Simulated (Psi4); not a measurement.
## Interaction calculation, with input and output: C2HAlF3 (charge −1)

The run: interaction calculation of C2HAlF3, charge −1, SMILES [F][Al]([F])[F].[C-]#C. Method and program: PBE/3-21G, RKS, dispersion D2 (Psi4 1.11).

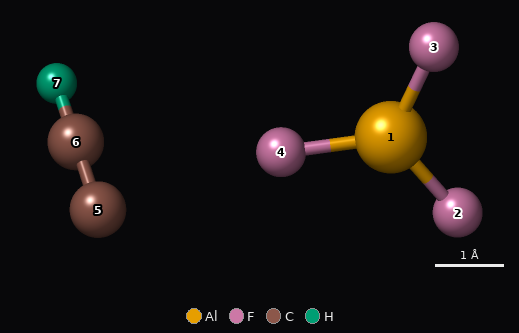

*The input geometry (ball-and-stick view, seen at a tilt; atoms are numbered from 1 in the order of the input). Sticks mark near contacts.*

Bond lengths as drawn: Al–F 1.63 Å, C–C 1.24 Å and C–H 1.07 Å.

### The input (job.py)
```python
import psi4

psi4.set_memory(1600000000)
psi4.set_num_threads(1)
psi4.set_output_file('psi4.out', False)

m = psi4.geometry("""
0 1
Al    -0.000200    -0.000290    -0.001260
F      1.630840    -0.027090     0.013490
F     -0.791540     1.425990    -0.016640
F     -0.839100    -1.398610     0.004400
--
-1 1
C     -2.371410    -3.708850     1.175000
C     -2.957250    -3.589250     0.090380
H     -3.463370    -3.485770    -0.847650
symmetry c1
no_reorient
no_com
""")

psi4.set_options({
    'basis': '3-21Gx',
})

e_tot, wfn = psi4.energy('pbe-d2', bsse_type='nocp', molecule=m, return_wfn=True)
print('E =', round(e_tot, 9))
```

Machine: 1 thread of Intel Xeon @ 2.50GHz (Skylake/Cascade Lake), 176 GiB of memory available, shared host.

Launched with:
```bash
python job.py
```

### The program's output
```
Psi4 1.11 release

  //>>>>>>>>>>>>>>>>>>>>>>>>>>>>>>>>>>>//
  //   ManyBody Setup: N-Body Levels 2 //
  //<<<<<<<<<<<<<<<<<<<<<<<<<<<<<<<<<<<//

    Model chemistry "(auto)" (§A):          3
        Number of 1-body computations:      2 (nocp: 2, cp: 0, vmfc_compute: 0)
        Number of 2-body computations:      1 (nocp: 1, cp: 0, vmfc_compute: 0)
```

### Outcome

- outcome: refused by the program

### Diagnosis

Some settings of this run were drawn to be unusual or wrong (basis set to 3-21Gx (from 3-21G)). The program refused the input: “QcdbException BasisSetNotFound: BasisSet::construct: Unable to find a basis set for atom 1 for key BASIS among:”

Cost: the Psi4 run behind this (7 atoms in its input) lasted 3.6 s of wall time on one thread of Intel Xeon Platinum 8259CL (Skylake/Cascade Lake). The machine was shared, so the time is rough.
